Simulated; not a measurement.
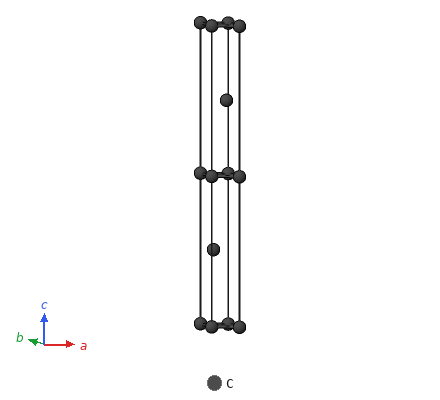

C (P6_3/mmc, No. 194): the geometry given to an electronic-structure calculation, possibly off equilibrium; the starting structure was generated, so it need not be a known form of this composition.

```
CELL_PARAMETERS angstrom
1.72814 0.00000 0.00000
-0.86407 1.49662 0.00000
0.00000 0.00000 18.80650
ATOMIC_POSITIONS crystal
C 0.00000 0.00000 0.00000
C 0.00000 0.00000 0.50000
C 0.33333 0.66667 0.25000
C 0.66667 0.33333 0.75000
```

What will a dark-field STEM-like image along [210] show? The image is simulated as a sum over atoms of Z^1.8, blurred by a 0.50 Å probe (no channelling). The probe carries 15 % of its weight in a tail 2.5 times as wide. Shot noise was added.

The columns repeat on a rectangular net of 0.86 × 4.70 Å (plane group p2mm). All columns are alike (C). The shortest distance between visible columns is 0.86 Å in projection. Along the beam the structure repeats every 2.99 Å (by the cell; the image doesn't show it).

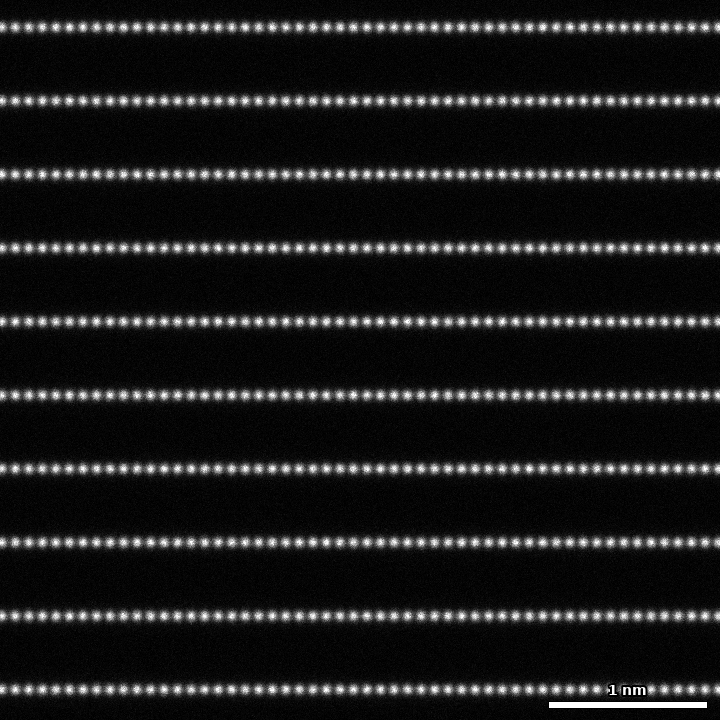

The simulated image.

Timing: the calculation behind this (4 atoms in its input) took 3.5 s on 2 threads of Arm Neoverse V1. The host was shared, and the program was a development build.
